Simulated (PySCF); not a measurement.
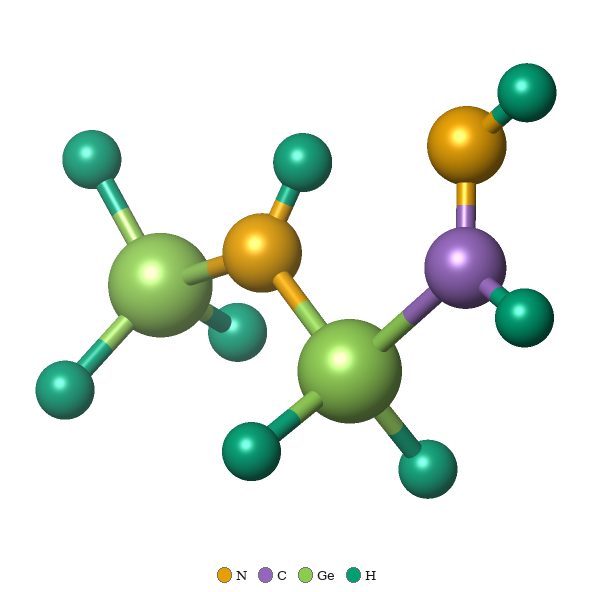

Geometry: an end point of a reaction path computed with GFN2-xTB. Properties computed with PBE0/pcSseg-1, gas phase (PySCF 2.14.0).

Computed properties:

The species is CH8Ge2N2 (`[H]/N=[CH]/[GeH2][NH][GeH3]`).
- dipole moment: 2.00 D
- HOMO energy (Kohn–Sham orbital): −6.84 eV
- LUMO energy (Kohn–Sham orbital): −0.74 eV
- HOMO–LUMO gap: 6.10 eV

Time and hardware: the PBE0/pcSseg-1 NMR shielding run behind this (13 atoms in its input) took 20 s of wall time on one thread of Intel Xeon Platinum 8488C, with a peak memory of 0.76 GiB. The host was shared with other jobs.
